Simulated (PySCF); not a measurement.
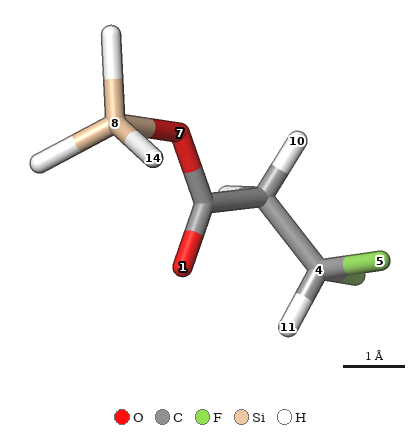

*The structure (stick view, seen at a tilt; atoms are numbered from 1 in the order of the input).*

# Excited-state calculation, with input and output: C3H6F2O2Si

The run: excited-state calculation of C3H6F2O2Si, SMILES O=C(CC(F)F)O[SiH3]. Method and program: TDA KT2/MINI, vertical, gas phase, core orbitals frozen in the response (PySCF 2.14.0).

Some settings of this run were made unusual or wrong on purpose. The geometry comes from this level: GFN2-xTB.

## Input
```
{"job": {"kind": "uv", "xc": "KT2", "basis": "MINI", "nstates": 3, "ntriplets": 2, "tda": true, "scf": {"guess": "random", "max_cycle": 72}}, "charge": 0, "multiplicity": 1}
O      0.332295    -0.659103    -0.910321
C      0.195934    -0.232287     0.203885
C     -1.138553    -0.171878     0.927427
C     -2.284395    -0.038974    -0.063705
F     -2.405428     1.242450    -0.481886
F     -3.465046    -0.353174     0.522884
O      1.191024     0.213729     0.936333
Si     2.769710     0.261891     0.376054
H     -1.270092    -1.100630     1.488145
H     -1.144008     0.663542     1.629328
H     -2.156863    -0.677427    -0.950465
H      3.187738    -1.099666     0.067852
H      3.370163     0.814955     1.580090
H      2.816844     1.136100    -0.787739
```

The first line tells a small driver script what to run in PySCF; the rest is the geometry in Å.

Command:
```bash
OMP_NUM_THREADS=1 python <driver script> task.json out
```

## Log
```
start from random orthonormal orbitals
final grid: 123408 points
cycle   1  E = -747.8733923515  dE = -8.925e+01  |g| = 3.534e+00  |ddm| = 2.119e+01
cycle   2  E = -728.4652272467  dE =  1.941e+01  |g| = 5.864e+00  |ddm| = 2.454e+01
cycle   3  E = -745.9014701508  dE = -1.744e+01  |g| = 5.240e+00  |ddm| = 1.488e+01
cycle   4  E = -761.2608906495  dE = -1.536e+01  |g| = 1.195e+00  |ddm| = 1.467e+01
cycle   5  E = -761.4759344707  dE = -2.150e-01  |g| = 1.023e+00  |ddm| = 3.234e+00
cycle   6  E = -761.7029492753  dE = -2.270e-01  |g| = 5.189e-01  |ddm| = 2.030e+00
cycle   7  E = -761.7843305515  dE = -8.138e-02  |g| = 1.523e-01  |ddm| = 8.768e-01
cycle   8  E = -761.7890199855  dE = -4.689e-03  |g| = 9.504e-02  |ddm| = 2.227e-01
cycle   9  E = -761.7919624886  dE = -2.943e-03  |g| = 3.935e-02  |ddm| = 1.724e-01
cycle  10  E = -761.7925312400  dE = -5.688e-04  |g| = 9.120e-03  |ddm| = 1.009e-01
cycle  11  E = -761.7925599269  dE = -2.869e-05  |g| = 1.925e-03  |ddm| = 2.056e-02
cycle  12  E = -761.7925612209  dE = -1.294e-06  |g| = 3.091e-04  |ddm| = 4.256e-03
cycle  13  E = -761.7925612640  dE = -4.308e-08  |g| = 6.702e-05  |ddm| = 9.509e-04
cycle  14  E = -761.7925612661  dE = -2.120e-09  |g| = 1.192e-05  |ddm| = 1.923e-04
cycle  15  E = -761.7925612662  dE = -4.479e-11  |g| = 4.851e-06  |ddm| = 3.193e-05
converged SCF energy = -761.7925612662

Static polarisability (au): isotropic 45.552, principal 34.835 41.227 60.594

Singlet excitations
state   eV       nm        f      main configurations
  1   5.4307    228.3   0.00412   H->L 1.00
  2   5.8626    211.5   0.01494   H-1->L 0.99
  3   6.3582    195.0   0.00333   H-2->L 0.88, H->L+1 0.08

Triplet excitations (Tamm-Dancoff, eV): 4.8138 5.3825
```

## Outcome

```csv
quantity,value
outcome,converged
total energy,−761.792561 hartree
HOMO,−7.93 eV
LUMO,−2.61 eV
dipole moment,2.20 D
mean polarisability,45.55 a.u.
lowest singlet excitation,5.43 eV
hardware,"1 CPU thread, shared host"
wall time,7.9 s
peak memory,0.5 GiB
```

## Diagnosis

Some settings of this run were drawn to be unusual or wrong. It converged; results that depend on the unusual settings are not reference values.

Hardware: one thread of Arm Neoverse V1. The machine was shared with other jobs.
